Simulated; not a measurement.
# Static equation of state of random alloy of the diamond Ge-Sn line, x = 0.0312 (64 atoms)

The cell holds 64 atoms: 62 Ge and 2 Sn. Cell: a = 11.759 Å, b = 11.811 Å, c = 11.878 Å, α = 88.4°, β = 91.3°, γ = 89.5°. It derives from Ge (diamond Ge-Sn) and Sn, repeated 2×2×2. The starting structure: Diamond Ge-Sn: 64 atoms, 2 of 64 Ge sites given to Sn at random, cell and internal coordinates interpolated linearly between the end members (Vegard's rule); not relaxed, displaced by a Gaussian of 0.02 Å. Lattice constants are starting values near those of PBE.

Calculated with an electronic-structure code: Kohn-Sham DFT, RPBE, PAW (set soft_2), plane waves; cutoff 420 eV, Γ point, fermi-dirac smearing of 0.025 eV. Cell and atoms were relaxed first, to V0 = 25.756 Å³ an atom at a residual P0 = 0.008 GPa. The cell was then scaled evenly, and the atoms were relaxed at each volume.

```
volume (Å³/atom)  pressure (GPa)
          23.181           6.553
          24.211               ?
          24.984           1.685
          26.529          -1.355
          27.302          -2.277
```

Task: Fit the third-order Birch–Murnaghan equation to the rows given and interpolate to the withheld row.

**Working.**

Take the Eulerian strain f = ½[(V0/V)^(2/3) − 1] and the normalised pressure F = (P − P0) / [3f(1 + 2f)^(5/2)]. The third-order Birch–Murnaghan equation is then the line F = B0 + (3/2)B0(B′ − 4) f, so u = f and v = F.

```
      u = f  v = F (GPa)
  0.0363827      50.3060
  0.0102570      51.8047
-0.00975639      48.9173
 -0.0190506      44.0598
```

With n = 4: mean u = 0.00445817, mean v = 48.7719, Σ(u − ū)² = 0.0018075, Σ(u − ū)(v − v̄) = 0.17527. Slope b = 0.17527 / 0.0018075 = 96.967; intercept a = v̄ − b ū = 48.340.

So B0 = a = 48.3 GPa and B′ = 4 + 2b/(3a) = 5.34. At the withheld volume f = 0.02106, F = a + b f = 50.38 GPa, and P = P0 + 3f(1 + 2f)^(5/2) F.

Prediction at 24.211: 3.537 GPa. The run gave 3.682 GPa, so the fit is low by 0.15 GPa (3.9 % of the value).

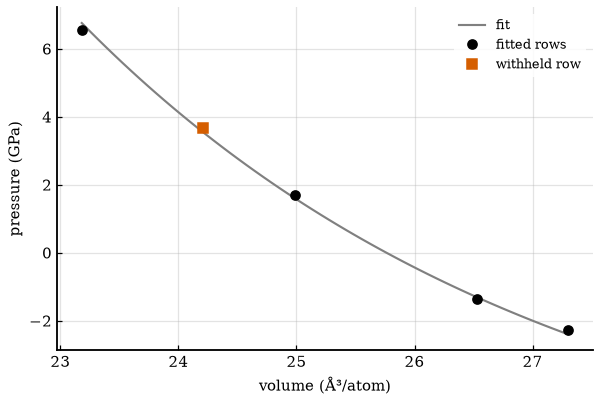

The fit, the rows that it rests on and the withheld row.

The series isn't one smooth equation of state: even a line fitted to all rows, the withheld one included, misses F by up to 5.6 %. B0 and B′ are then only the numbers of this fit, not moduli of the material. Among the rows given, the largest miss of the fit is at 23.181, by 0.20 GPa (2.3 % of the range of the table).

Limits: Static cells at zero temperature; the cell shape is held. The program notes that the SCF threshold of these relaxations is loose for the stress. Only the Γ point is sampled, in a cell whose shortest periodic width is 12 Å, which is coarse for a cell with partly filled levels.

Measured cost of this study's runs, whether or not they are used above (RPBE, SnGe31, 64 atoms, k-mesh 1×1×1, cutoff 420 eV), all on 4 threads of Arm Neoverse V2, shared host:

| run | runs | wall time |
| --- | --- | --- |
| SCF and DOS | 1 | 33 s |
| relaxation of atoms | 5 | 44 to 83 s each |

[Logs are printed without paths, hosts, clocks, repeated set-up lines and the standing remarks that a program may print on its own settings, such as how far it seeks lower states.]

[Hosts, paths, dates, database ids (printed as entryN), source tags and the programs' standing remarks are cut or masked in the printed files.]
